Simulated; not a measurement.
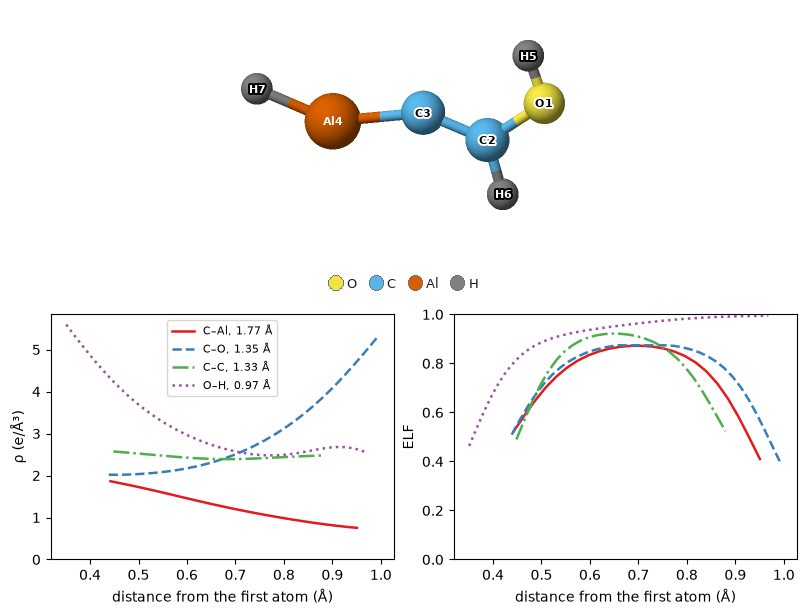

Figure 1: C₂H₃AlO. Total electron density and ELF along straight lines between neighbouring atoms. The curves leave out the atomic cores. The structure is drawn too.

Geometry: PBE0-D4/def2-TZVP.

Theory: RKS PBE0-D4/def2-TZVPP.

Input

```
crystal:
  periodic: [false, false, false]
  atoms:
    - {symbol: O, position_ang: [1.990687, -1.372090, 1.298380]}
    - {symbol: C, position_ang: [0.852837, -0.658421, 1.169366]}
    - {symbol: C, position_ang: [0.384265, -0.202120, 0.013833]}
    - {symbol: Al, position_ang: [-0.831472, 0.678090, -0.921646]}
    - {symbol: H, position_ang: [2.359985, -1.466497, 0.408670]}
    - {symbol: H, position_ang: [0.395594, -0.523482, 2.148390]}
    - {symbol: H, position_ang: [-1.382643, 1.216704, -2.292406]}
basis:
  gaussian: {orbitals: def2-TZVPP}
hamiltonian: {xc: pbe0, dispersion: d4}
output: {orbitals: {seedname: orbitals}}
```

Run with:

```sh
dft run in.yaml --threads 2 --pin off --events-out ev --progress --plain --max-ram 4352MiB
```

Compare the contacts.

C–Al (1.77 Å): ρ at the midpoint is about 0.84 e/Å³; the ELF peaks at about 0.85 in the valence shell of C, 0.7 Å from its nucleus, and is about 0.65 at the midpoint.
C–O (1.35 Å): ρ at the midpoint is about 2.4 e/Å³, with its minimum of 2 e/Å³ about 0.5 Å from C; the ELF peaks at about 0.85 between the atoms (a shared but strongly polarised pair).
C–C (1.33 Å): the density is about 2.4 e/Å³ at the midpoint; the ELF peaks at about 0.90 between the atoms (a short, multiple covalent bond).
O–H (0.97 Å): ρ is about 3.8 e/Å³ halfway; the ELF climbs to about 1 towards the hydrogen, as it does in any bond to H; a covalent bond by its length.

Timing: the PBE0-D4/def2-TZVPP run behind this (7 atoms in its input) took 2.6 s of wall time on 2 threads of Arm Neoverse V1. The host was shared, so the time is rough. The program was a development build.
